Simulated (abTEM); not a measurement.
# How CsHgCl₃ diffracts electrons along [001]

CsHgCl₃ (space group Pm3̄m, No. 221), a = 5.407 Å. A parallel beam of 200 keV electrons enters along [001]; the intensities behind ever thicker crystals come from a multislice simulation (abTEM) with the atoms at rest. Each diffracted beam stands for itself alone; its equivalents by symmetry are as strong.

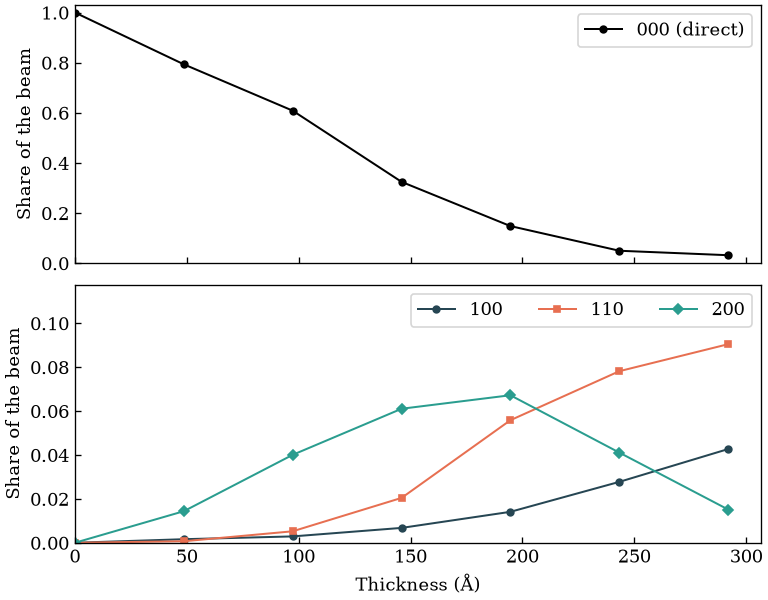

The direct beam weakens to 3 % at 292 Å without turning back within this range. The strongest diffracted beam, 110, reaches 9.0 % at 292 Å. The potential includes the change by bonding. With free atoms instead, the largest difference among the thicknesses shown is on 000 at 292 Å: 5.1 instead of 3.2 %. The structure is taken as given: this run doesn't tell whether it is the form that the compound takes at room conditions.

Cost of the run (abTEM, diffraction pattern, CsHgCl3): 8.9 s of wall time on 1 thread of Intel Xeon Platinum 8488C (Sapphire Rapids), shared host.
